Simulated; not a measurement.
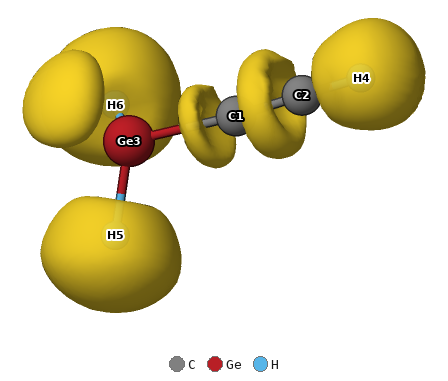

Figure 1: C2H3Ge (SMILES C#[C][GeH2]) (doublet). Isosurface of the electron localisation function at 0.8 (yellow), seen at a tilt. Only the valence region is drawn (cores and ρ < 0.01 e/Å³ removed).

Geometry: PBE-D3(BJ)/def2-SVP.

Method: isolated molecule in a Gaussian basis; Kohn-Sham density functional theory, functional PBE0.

The calculation's input:

```
crystal:
  periodic: [false, false, false]
  atoms:
    - {symbol: C, position_ang: [-2.011451, -0.717530, -0.488692]}
    - {symbol: C, position_ang: [-3.183914, -1.018835, -0.722821]}
    - {symbol: Ge, position_ang: [-0.284557, -0.055990, -0.089658]}
    - {symbol: H, position_ang: [-4.205911, -1.307003, -0.933259]}
    - {symbol: H, position_ang: [0.632230, -0.180915, -1.338875]}
    - {symbol: H, position_ang: [0.294770, -0.799222, 1.146723]}
basis:
  gaussian:
    orbitals: def2-TZVPD
hamiltonian:
  xc: {name: PBE0}
magnetization:
  spin_polarized: true
  initial_magnetization: 1
output: {forces: true, orbitals: {seedname: orbitals}}
```

Run with:

```sh
dft run input.yaml --threads 1 --pin off --max-ram 2610MiB --events-out events.jsonl --progress --plain --runs-dir runs
```

Q: Where are the electrons localised?

A: The surface consists of one region between bonded C–C atoms (shared pairs), three regions around hydrogen nuclei, one lobe of the valence shell of C pointing towards Ge (polar bonds) and one lobe on Ge, pointing away from the bonds (non-bonding electrons).

Values along some short contacts:
C–C (1.23 Å): the ELF peaks at about 0.85 between the atoms; a multiple bond. C–Ge (1.89 Å): the ELF peaks at about 0.95 in the valence shell of C, 0.7 Å from its nucleus, and is about 0.55 at the midpoint.

Cost: the run behind this (6 atoms in its input) took 8.4 s on one thread of Arm Neoverse V2. The host was shared, so the time is rough. The program was a development build.
